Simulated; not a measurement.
# Relaxing antifluorite-type Li2O, size series (96 atoms)

Aim: bring antifluorite-type Li2O, size series (96 atoms) to a nearby minimum of the energy and see what moves.

Calculated with an electronic-structure code; Kohn-Sham DFT, RPBE, PAW (set soft_2), plane waves.

### 1. Set-up

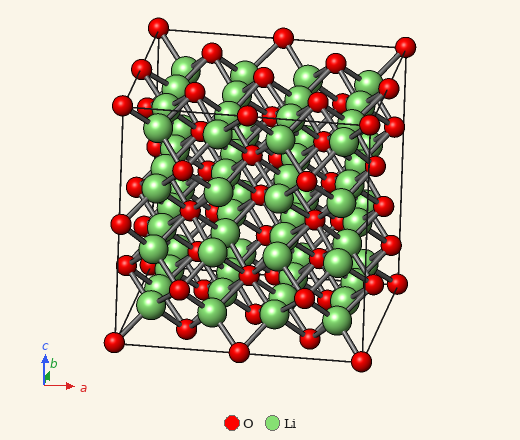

The starting structure, seen slightly off an axis (oxygen red, lithium green). Some periodic images of atoms are drawn too.

The cell holds 96 atoms: 32 O and 64 Li. Its edges and angles: a = 9.220 Å, b = 9.220 Å, c = 9.220 Å, α = 90.0°, β = 90.0°, γ = 90.0°. It derives from Li2O (fluorite-type), repeated 2×2×2. Antifluorite-type Li2O (a = 4.61 Å), 2 x 2 x 2 conventional cells; every coordinate displaced by a Gaussian of 0.03 Å.

Before any run, some limits are plain. Only the Γ point is sampled, in a cell whose shortest periodic width is 9 Å.

### 2. Single point at the start

A single point comes first, to see the forces before anything moves.

The input, input.yaml:

```yaml
crystal:
  lattice:
    - [9.22, 0.0, 0.0]
    - [0.0, 9.22, 0.0]
    - [0.0, 0.0, 9.22]
  atoms:
    - { symbol: O, position: [0.99673, 0.00358, 0.00283] }
    - { symbol: Li, position: [0.12332, 0.12752, 0.13041] }
    - { symbol: Li, position: [0.37912, 0.37608, 0.37422] }
    - { symbol: O, position: [0.00208, 0.24535, 0.24943] }
    - { symbol: Li, position: [0.12365, 0.37147, 0.37718] }
    - { symbol: Li, position: [0.37206, 0.11852, 0.12259] }
    - { symbol: O, position: [0.2525, 0.00186, 0.2461] }
    - { symbol: Li, position: [0.36604, 0.11473, 0.37722] }
    - { symbol: Li, position: [0.12033, 0.37229, 0.1179] }
    - { symbol: O, position: [0.25366, 0.24914, 0.99943] }
    - { symbol: Li, position: [0.37702, 0.37543, 0.1227] }
    - { symbol: Li, position: [0.12518, 0.125, 0.36779] }
    - { symbol: O, position: [0.0073, 0.0015, 0.50371] }
    - { symbol: Li, position: [0.12851, 0.12671, 0.62414] }
    - { symbol: Li, position: [0.37749, 0.37256, 0.87084] }
    - { symbol: O, position: [0.99256, 0.24749, 0.74806] }
    - { symbol: Li, position: [0.12388, 0.37879, 0.88127] }
    - { symbol: Li, position: [0.37968, 0.1286, 0.62845] }
    - { symbol: O, position: [0.24875, 0.00525, 0.7488] }
    - { symbol: Li, position: [0.36826, 0.12395, 0.87296] }
    - { symbol: Li, position: [0.12908, 0.37479, 0.62567] }
    - { symbol: O, position: [0.25201, 0.24672, 0.50058] }
    - { symbol: Li, position: [0.37357, 0.37215, 0.62689] }
    - { symbol: Li, position: [0.12745, 0.12289, 0.87986] }
    - { symbol: O, position: [0.00192, 0.50141, 0.99323] }
    - { symbol: Li, position: [0.12571, 0.62366, 0.11906] }
    - { symbol: Li, position: [0.37537, 0.87322, 0.37307] }
    - { symbol: O, position: [0.99992, 0.75289, 0.24892] }
    - { symbol: Li, position: [0.12344, 0.87489, 0.37916] }
    - { symbol: Li, position: [0.37416, 0.63133, 0.12352] }
    - { symbol: O, position: [0.25534, 0.49752, 0.24646] }
    - { symbol: Li, position: [0.36911, 0.6229, 0.37395] }
    - { symbol: Li, position: [0.12226, 0.87672, 0.12123] }
    - { symbol: O, position: [0.25069, 0.74911, 0.00141] }
    - { symbol: Li, position: [0.37945, 0.87856, 0.12396] }
    - { symbol: Li, position: [0.12657, 0.62106, 0.38102] }
    - { symbol: O, position: [0.99865, 0.49366, 0.49829] }
    - { symbol: Li, position: [0.1304, 0.62634, 0.6262] }
    - { symbol: Li, position: [0.37049, 0.87104, 0.87664] }
    - { symbol: O, position: [0.99645, 0.75517, 0.74733] }
    - { symbol: Li, position: [0.13059, 0.87144, 0.87565] }
    - { symbol: Li, position: [0.37397, 0.62666, 0.62641] }
    - { symbol: O, position: [0.24998, 0.50282, 0.75144] }
    - { symbol: Li, position: [0.37339, 0.62726, 0.87332] }
    - { symbol: Li, position: [0.12226, 0.87296, 0.6284] }
    - { symbol: O, position: [0.25092, 0.75247, 0.50237] }
    - { symbol: Li, position: [0.3765, 0.87523, 0.62783] }
    - { symbol: Li, position: [0.12899, 0.62599, 0.87919] }
    - { symbol: O, position: [0.50263, 0.00115, 0.0023] }
    - { symbol: Li, position: [0.62204, 0.12761, 0.13222] }
    - { symbol: Li, position: [0.87312, 0.37242, 0.37057] }
    - { symbol: O, position: [0.49827, 0.25108, 0.24524] }
    - { symbol: Li, position: [0.61801, 0.37311, 0.37873] }
    - { symbol: Li, position: [0.87645, 0.12406, 0.12756] }
    - { symbol: O, position: [0.75848, 0.00187, 0.25127] }
    - { symbol: Li, position: [0.87236, 0.12, 0.37139] }
    - { symbol: Li, position: [0.62282, 0.37025, 0.12115] }
    - { symbol: O, position: [0.75206, 0.25125, 0.99791] }
    - { symbol: Li, position: [0.87175, 0.37391, 0.12722] }
    - { symbol: Li, position: [0.62674, 0.12378, 0.37767] }
    - { symbol: O, position: [0.50033, 0.99566, 0.49875] }
    - { symbol: Li, position: [0.62423, 0.12533, 0.6219] }
    - { symbol: Li, position: [0.87532, 0.37611, 0.87465] }
    - { symbol: O, position: [0.49317, 0.2529, 0.75257] }
    - { symbol: Li, position: [0.62675, 0.37704, 0.87816] }
    - { symbol: Li, position: [0.87675, 0.12459, 0.62351] }
    - { symbol: O, position: [0.75145, 0.99642, 0.74717] }
    - { symbol: Li, position: [0.87896, 0.12577, 0.8814] }
    - { symbol: Li, position: [0.62602, 0.37457, 0.62342] }
    - { symbol: O, position: [0.75585, 0.25014, 0.50112] }
    - { symbol: Li, position: [0.87475, 0.37184, 0.62155] }
    - { symbol: Li, position: [0.62206, 0.12583, 0.87035] }
    - { symbol: O, position: [0.49618, 0.49562, 0.00179] }
    - { symbol: Li, position: [0.62596, 0.62679, 0.12571] }
    - { symbol: Li, position: [0.87472, 0.87141, 0.37294] }
    - { symbol: O, position: [0.49472, 0.75241, 0.24963] }
    - { symbol: Li, position: [0.62539, 0.87302, 0.37484] }
    - { symbol: Li, position: [0.87805, 0.62229, 0.12354] }
    [... 12 atom lines left out ...]
    - { symbol: O, position: [0.74778, 0.49458, 0.75106] }
    - { symbol: Li, position: [0.87251, 0.629, 0.87] }
    - { symbol: Li, position: [0.62723, 0.87151, 0.62429] }
    - { symbol: O, position: [0.74986, 0.74928, 0.49522] }
    - { symbol: Li, position: [0.87587, 0.8762, 0.62252] }
    - { symbol: Li, position: [0.6256, 0.62661, 0.87265] }
kpoints:
  mp_grid: { grid: [1, 1, 1] }
hamiltonian:
  xc: rpbe
scf:
  occupations: { method: fixed }
output:
  forces: true
  stress: true
  populations: true
  dos:
    method: { smearing: { sigma: 0.1 } }
    de: 0.1
    projected: { site_lists: { Li: [Li], O: [O] } }
  eigenvalues: true
```

The run is started by

```sh
> dft run input.yaml --threads 4 --pin off --max-ram 8192MiB --backend cpu --events-out ev --progress --plain --runs-dir out
```

Numbers of over 12 decimals in the logs are rounded to 6 here.

The log of the run:

```text
Engine: dft, x86_64-unknown-linux-gnu
Pseudopotentials: kind: paw
Pseudopotential: O, paw, valence charge 6, recommended cutoff 420 eV (normal), O.paw
Pseudopotential: Li, paw, valence charge 3, recommended cutoff 420 eV (normal), Li.paw
[... 5 lines on functional and potentials left out ...]
Crystal: 96 atoms, lattice volume = 783.777 Å³
Basis set: ecut = 420 eV, 15419 PW (Γ), exchange–correlation on 128×128×128 points (8 copies of the dense FFT grid, shifted against one another)
Bands: 288, of which v1, the nominal top of the filled ones, is band 192 counted from 1 (191 counted from 0)
Symmetry: 1 space group operations
Space group: P1 (ITA 1), of the structure as read, at distance tolerance 9.2e-5 Å
k-points: 1
[... 6 lines on functional and potentials left out ...]
Initial density: superposition of atomic densities (neutral atoms: chi_scale 0, normalization atom), corrected by the library's trained network
Initial wavefunctions: pseudopotential atomic-orbital guess
Functional: x = rpbe, c = pbe(β = 0.066725)
SCF iter   1: F=—  HF=-31453.171030 eV  |F-HF|=—  |Δ(HF+E_count)|=         —  Δρ=4.61e-3  dr2=1.80e-1  ethr=1.77e-3  ⟨swp⟩=4.0  Hψ=1009  notcnv=0  defer=93
preconditioner: auto → Resta (q_TF=auto, 2.422 Å⁻¹)  ε∞=2.9  [insulator: Δε(μ)=5.090 eV  Ē_g=15.531 eV  n_scr=178 (ndim 8)  ℏωp=21.2 eV  f_vac=0.000  ε∞_Penn≈2.9]
SCF iter   2: F=—  HF=-31453.094643 eV  |F-HF|=—  |Δ(HF+E_count)|=   7.64e-2  Δρ=2.27e-3  dr2=1.39e-2  ethr=4.68e-5  ⟨swp⟩=3.0  Hψ=482  notcnv=0  defer=94
SCF iter   3: F=—  HF=-31453.089920 eV  |F-HF|=—  |Δ(HF+E_count)|=   4.72e-3  Δρ=8.61e-4  dr2=5.26e-3  ethr=3.61e-6  ⟨swp⟩=3.0  Hψ=390  notcnv=0  defer=94
SCF iter   4: F=—  HF=-31453.089598 eV  |F-HF|=—  |Δ(HF+E_count)|=   3.22e-4  Δρ=1.73e-4  dr2=2.03e-4  ethr=1.37e-6  ⟨swp⟩=2.0  Hψ=294  notcnv=0  defer=94
SCF iter   5: F=—  HF=-31453.089803 eV  |F-HF|=—  |Δ(HF+E_count)|=   2.05e-4  Δρ=8.87e-5  dr2=4.96e-5  ethr=5.27e-8  ⟨swp⟩=2.0  Hψ=388  notcnv=0  defer=92
SCF iter   6: F=—  HF=-31453.090181 eV  |F-HF|=—  |Δ(HF+E_count)|=   3.78e-4  Δρ=2.44e-5  dr2=3.64e-6  ethr=1.29e-8  ⟨swp⟩=2.0  Hψ=324  notcnv=0  defer=92
SCF iter   7: F=—  HF=-31453.090189 eV  |F-HF|=—  |Δ(HF+E_count)|=   7.98e-6  Δρ=5.30e-6  dr2=2.04e-7  ethr=9.47e-10  ⟨swp⟩=2.0  Hψ=324  notcnv=0  defer=92
SCF iter   8: F=—  HF=-31453.090190 eV  |F-HF|=—  |Δ(HF+E_count)|=   4.48e-7  Δρ=4.60e-6  dr2=1.29e-7  ethr=2.60e-11  ⟨swp⟩=20.0  Hψ=2195  notcnv=0
SCF iter   9: F=-31453.090190 eV  HF=-31453.090190 eV  |F-HF|=4.74e-9  |Δ(HF+E_count)|=   1.72e-8  Δρ=9.70e-7  dr2=4.85e-9  ethr=2.60e-11  ⟨swp⟩=3.0  Hψ=612  notcnv=0
SCF 1 converged in 9 iterations: F = -31453.090190 eV  dr2 = 4.85e-9
  greatest PAW one-centre occupation: 1.000 electrons in one spin orbital (limit 2), on the Li atom at site 10 (counted from 0), in its partial waves of l = 0
SCF converged after 9 iterations
Free energy (F): -31453.090190 eV
Harris-Foulkes:  -31453.090190 eV  (|F-HF|=4.74e-9)
Internal energy: -31453.090190 eV  (E = F + TS)
E sigma→0 (E₀):  -31453.090190 eV
Fermi energy:    3.211948 eV
--- Per-component energies (eV) ---
  E_band       = -5508.612567
  E_kinetic    = 7152.805067
  E_local      = -18176.803314  (includes V_loc(G=0)·N_el)
  E_nonlocal   = -609.049715
  E_hartree    = 6036.042170
  E_xc         = -3144.022075
  E_vxc        = -4008.793979  (∫ρ·V_xc dr)
  E_paw        = -6487.444402  (= ΣΔE_a)
  E_vpaw       = -1938.934275  (= ΣTr[D̂ρ^β])
  E_aug_tail   = 0.081623  (compensation charges beyond the density's cutoff)
  E_ewald      = -16224.030701
  E_core_change = -0.668841  (= ΣΔE_core)
  E_smearing   = -0.000000  (= −TS)
  E_closure    = 0.000000  (closes the sum)
  Σ components = -31453.090190   (vs F -31453.090190, Δ=0.00e0)
--- Forces (eV/Å), atoms counted from 1 ---
  atom   1  O      0.39308510    -0.41379742    -0.10084840
  atom   2  Li     0.16372820    -0.15066000    -0.35244427
  atom   3  Li    -0.26965197    -0.26845508    -0.09342900
  atom   4  O     -0.25292455     0.48875783    -0.10251800
  atom   5  Li     0.16443909    -0.02208537    -0.19895038
  atom   6  Li     0.16677181     0.51953326     0.03494592
  atom   7  O     -0.30550127    -0.30980298     0.15684147
  atom   8  Li     0.42969019     0.46843624    -0.04113421
  atom   9  Li     0.37548032     0.05947810     0.41988157
  atom  10  O     -0.55369284    -0.03048748    -0.05257078
  atom  11  Li    -0.18448959    -0.08197558     0.04504731
  atom  12  Li    -0.08743815    -0.09718522     0.49655631
  atom  13  O     -0.44346262    -0.24354686    -0.45774559
  atom  14  Li    -0.19316523    -0.09644101     0.02710527
[...]
atom  95  Li    -0.01605159     0.14988282     0.08459936
  atom  96  Li    -0.09398097    -0.11012990     0.25132164
  max |Σ_I F_I| component: 5.53e-6 eV/Å
--- Stress (GPa, compression-positive) ---
        4.875963      -0.011864      -0.031160
       -0.011865       4.907445       0.030617
       -0.031162       0.030620       4.959775
  P = ⅓ Tr σ = 4.9144 GPa (49.144 kbar)
--- Band table (eV) ---
  k-point 0: bands = ["-40.2917", "-40.2459", "-40.2120", "-40.2033", [... 272 levels ...], "16.6003", "16.6043", "16.6362", "16.6485", "16.6706", "16.6921", "16.7281", "16.7487", "16.7534", "16.7835", "16.8053", "16.8389"]
--- Löwdin populations: 96 sites ---
  site symbol       q [e]
     0      O      7.3006
     1     Li      2.2675
     2     Li      2.2694
[...]
95     Li      2.2707
  spilling = 0.013640 (of n_electrons = 384.000000)
```

Elapsed: 3.6 s, on 4 threads of AMD EPYC 9R45, shared host; peak memory 1 GiB; 11 s of CPU time.

The run gave:

| Item | Value |
| --- | --- |
| free energy | -31453.0902 eV |
| free energy per atom | -327.6364 eV/atom |
| SCF cycles | 9 |
| pressure | 4.914 GPa |
| r.m.s. force component | 0.253 eV/Å |
| longest force | 0.8347 eV/Å |
| Fermi energy | 3.212 eV |
| gap (highest filled to lowest empty level) | 5.022 eV |
| spilling of the projection | 0.01364 |

The r.m.s. force component of 0.25 eV/Å and the pressure of 4.9 GPa set the starting point.

Length of the force by element:

```
element  coordination  atoms  mean length of the force (eV/Å)  spread  least   most
     Li           all     64                            0.340   0.134  0.121  0.637
      O           all     32                            0.521   0.194  0.135  0.835
```

### 3. Relaxation

The atoms are relaxed in the fixed cell, aiming at the force tolerance of the input.

input.yaml, the sections that differ from step 2:

```yaml
output:
  forces: true
relax:
  f_tol: 0.03
  max_steps: 200
# crystal, kpoints, hamiltonian, scf: as in step 2
```

The log of the run:

```text
[...]
Crystal: 96 atoms, lattice volume = 783.777 Å³
Basis set: ecut = 420 eV, 15419 PW (Γ), exchange–correlation on 128×128×128 points (8 copies of the dense FFT grid, shifted against one another)
Bands: 288, of which v1, the nominal top of the filled ones, is band 192 counted from 1 (191 counted from 0)
Symmetry: 1 space group operations
[...]
k-points: 1
[...]
SCF iter   1: F=—  HF=-31453.176636 eV  |F-HF|=—  |Δ(HF+E_count)|=         —  Δρ=4.64e-3  dr2=1.83e-1  ethr=1.77e-3  ⟨swp⟩=5.0  Hψ=872  notcnv=0  defer=92
[...]
SCF iter   3: F=—  HF=-31453.090310 eV  |F-HF|=—  |Δ(HF+E_count)|=   4.42e-3  Δρ=8.81e-4  dr2=5.07e-3  ethr=3.67e-6  ⟨swp⟩=4.0  Hψ=390  notcnv=0  defer=54
automatic band count: iteration 3 solves 248 bands in place of 288: the levels show a gap, and the empty bands left out lie too high to hold charge; the band table lists the bands solved (type scf.n_extra_bands for more)
SCF iter   4: F=—  HF=-31453.089981 eV  |F-HF|=—  |Δ(HF+E_count)|=   3.29e-4  Δρ=1.69e-4  dr2=2.09e-4  ethr=1.32e-6  ⟨swp⟩=3.0  Hψ=390  notcnv=0  defer=54
[...]
SCF iter   6: F=-31453.090187 eV  HF=-31453.090181 eV  |F-HF|=6.84e-6  |Δ(HF+E_count)|=   1.11e-5  Δρ=2.42e-5  dr2=3.29e-6  ethr=5.86e-9  ⟨swp⟩=2.0  Hψ=716  notcnv=0
SCF 1 converged in 6 iterations: F = -31453.090187 eV  dr2 = 3.29e-6
[...]
relax step   1: F+E_penalty+E_count = -31453.09018742 eV  Δ(F+E_penalty+E_count) = +0.000e0 eV  max|allowed force component| = 7.663e-1 eV/Å  Δτ_max = 0.0000 Å  (6 SCF iters, dr2 threshold 2.25e-5 eV, accepted)
[...]
relax step   2: F+E_penalty+E_count = -31453.71468431 eV  Δ(F+E_penalty+E_count) = -6.245e-1 eV  max|allowed force component| = 4.459e-1 eV/Å  Δτ_max = 0.0483 Å  (5 SCF iters, dr2 threshold 3.67e-5 eV, accepted)
[...]
relax step   3: F+E_penalty+E_count = -31454.04431282 eV  Δ(F+E_penalty+E_count) = -3.296e-1 eV  max|allowed force component| = 7.564e-3 eV/Å  Δτ_max = 0.0803 Å  (6 SCF iters, dr2 threshold 1.24e-5 eV, accepted)
[...]
relax step   4: F+E_penalty+E_count = -31454.04431664 eV  Δ(F+E_penalty+E_count) = -3.820e-6 eV  max|allowed force component| = 7.327e-3 eV/Å  Δτ_max = 0.0000 Å  (5 SCF iters, accepted)
SCF converged after 5 iterations
Free energy (F): -31454.044317 eV
[...]
Internal energy: -31454.044317 eV  (E = F + TS)
E sigma→0 (E₀):  -31454.044317 eV
Fermi energy:    3.159319 eV
[...]
--- Forces (eV/Å), atoms counted from 1 ---
  atom   1  O     -0.00024941    -0.00320408    -0.00305960
  atom   2  Li     0.00207992    -0.00136865    -0.00095949
  atom   3  Li    -0.00363468     0.00111923     0.00220860
  atom   4  O      0.00002376     0.00218941    -0.00052442
  atom   5  Li     0.00188947     0.00157640    -0.00237138
  atom   6  Li     0.00129311    -0.00030747     0.00129045
  atom   7  O     -0.00089142    -0.00038174     0.00040604
  atom   8  Li     0.00707160     0.00732682    -0.00389496
  atom   9  Li     0.00373912     0.00126647     0.00194320
  atom  10  O     -0.00260788    -0.00047876     0.00022348
  atom  11  Li    -0.00057190    -0.00209601     0.00182478
  atom  12  Li     0.00202715    -0.00191758     0.00497144
  atom  13  O     -0.00203267    -0.00067841    -0.00221321
  atom  14  Li    -0.00371979    -0.00045104    -0.00034892
[...]
atom  95  Li     0.00105750    -0.00147364     0.00214920
  atom  96  Li     0.00030613    -0.00360111     0.00143626
  max |Σ_I F_I| component: 1.34e-5 eV/Å
--- Relaxed structure (4 steps of the walk, 4 accepted, 0 SCFs on fresh bases) ---
  F+E_penalty+E_count = -31454.04431664 eV   max|allowed force component| = 7.327e-3 eV/Å
  atoms:
    - { symbol: O, position: [0.999955, -0.000268103, 4.306933930923951e-5] }
    - { symbol: Li, position: [0.124880, 0.124720, 0.124974] }
    - { symbol: Li, position: [0.375026, 0.374447, 0.374849] }
    - { symbol: O, position: [-9.479626190794659e-5, 0.249633, 0.249974] }
[...]
- { symbol: Li, position: [0.624958, 0.624963, 0.874977] }
```

Elapsed: 5.4 s, on 4 threads; peak memory 0.94 GiB.

Relaxation path:

```
step  energy less that of the first step (eV)  largest force component (eV/Å)
   1                                   0.0000                          0.7663
   2                                  -0.6245                          0.4459
   3                                  -0.9541                          0.0076
   4                                  -0.9541                          0.0073
```

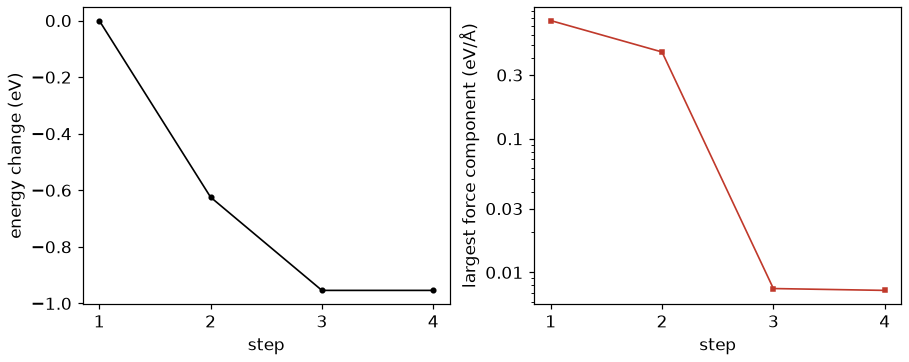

Energy and largest force along the relaxation.

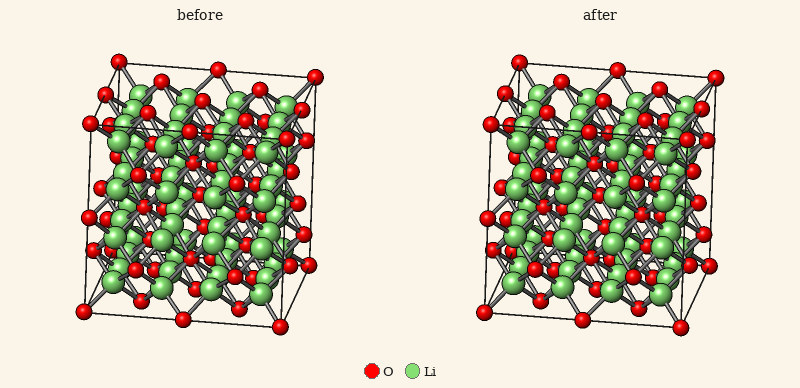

The structure before and after the relaxation, drawn at the same scale.

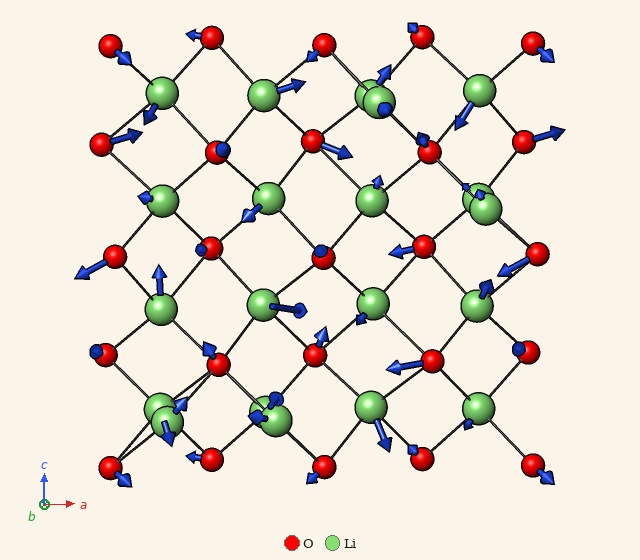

Displacements in the relaxation, exaggerated; the longest in the cell stands for 0.12 Å. Drawn is a slice 4 Å thick, seen along the normal of the ac plane.

The atoms that moved most (Å):

| atom | dx | dy | dz | length |
| --- | --- | --- | --- | --- |
| Li8 | 0.080 | 0.089 | -0.020 | 0.121 |
| O55 | -0.078 | -0.020 | -0.012 | 0.082 |
| Li9 | 0.042 | 0.022 | 0.065 | 0.081 |
| O13 | -0.067 | -0.017 | -0.034 | 0.077 |
| Li50 | 0.026 | -0.028 | -0.066 | 0.076 |
| Li53 | 0.064 | 0.016 | -0.034 | 0.074 |
| O16 | 0.068 | 0.020 | 0.018 | 0.073 |
| O64 | 0.063 | -0.029 | -0.024 | 0.073 |

The relaxation changed the energy by -9.94 meV/atom, and atoms moved by 0.05 Å r.m.s., 0.12 Å at most.

(Part 1 of 2 ends here.)

[Logs are printed without paths, hosts, clocks, repeated set-up lines and the standing remarks that a program may print on its own settings, such as how far it seeks lower states.]

[Hosts, paths, dates, database ids (printed as entryN), source tags and the programs' standing remarks are cut or masked in the printed files.]
